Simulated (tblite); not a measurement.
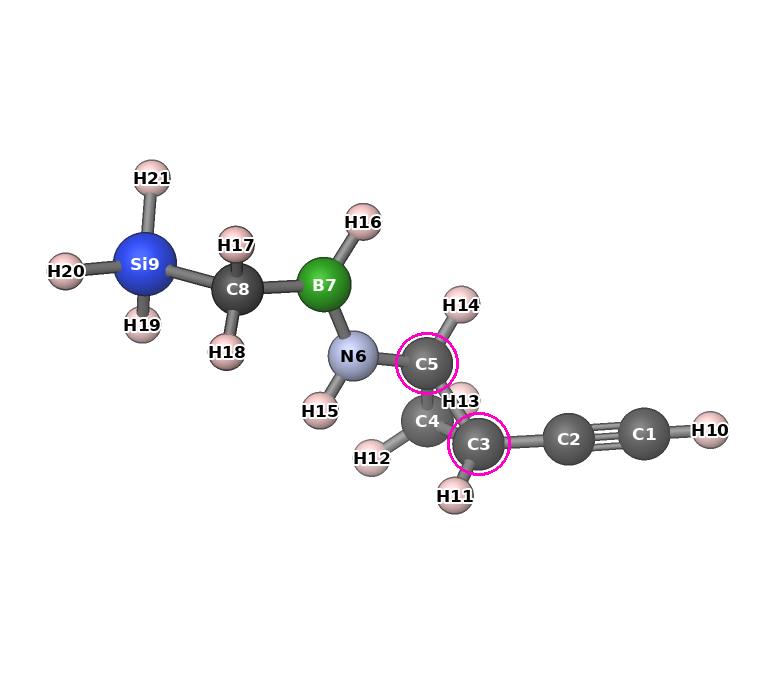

Depth is shown by fading: the farther an atom, the more it takes the colour of the background. Circles mark the stereogenic atoms. The computed structure is the end point of a GFN2-xTB optimisation. A GFN2-xTB frequency run at this geometry shows a minimum.

What are the Cahn–Ingold–Prelog descriptors?

Answer. C3: S (priorities C5 > C2 > C4 > H11); C5: R (priorities N6 > C3 > C4 > H14).

Run time: the GFN2-xTB harmonic vibrations run behind this (21 atoms in its input) needed 1.6 s of wall time on one thread of Arm Neoverse N1, with a peak memory of 0.18 GiB. The host was shared with other jobs.
